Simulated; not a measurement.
# Glassy 68P₂O₅-32SrO (mol %): density of states

Glassy 68P₂O₅-32SrO (mol %). The cell has 103 atoms. It was melted and quenched with a classical force field, then relaxed with the functional used here. Calculated with the PBE functional (a plane-wave cutoff of 420 eV and the Γ point alone). The curves show what each element contributes.

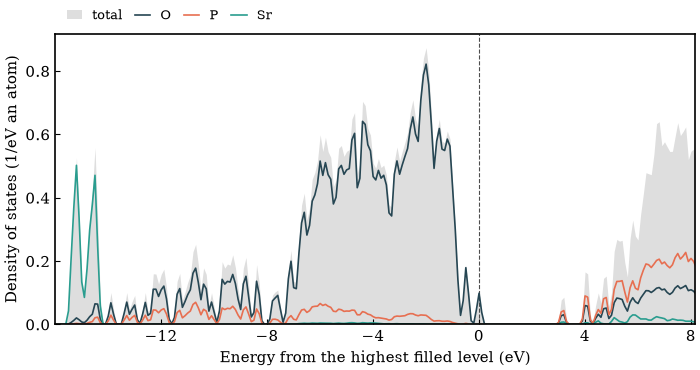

The gap between the highest filled and the lowest empty level is 3.2 eV. Only the Γ point was run; other k-points may narrow this a little. The uppermost 1.5 eV of filled states are almost all O p. Above the gap the curves fall short of the total, since atomic orbitals describe the empty states only in part. The lone peak at 3.2 eV is a single level: the Γ point catches only the bottom of that band, and more k-points would fill the empty stretch above it. PBE as a rule gives too small a gap. This cell is one sample of the disorder; single levels at the edges of the gap, and with them its width, differ from sample to sample.

Run time: 16 s on 4 threads of Intel Xeon Platinum 8488C (Sapphire Rapids), shared host (SCF and DOS, PBE, Sr6P26O71, 103 atoms, k-mesh 1×1×1, cutoff 420 eV).
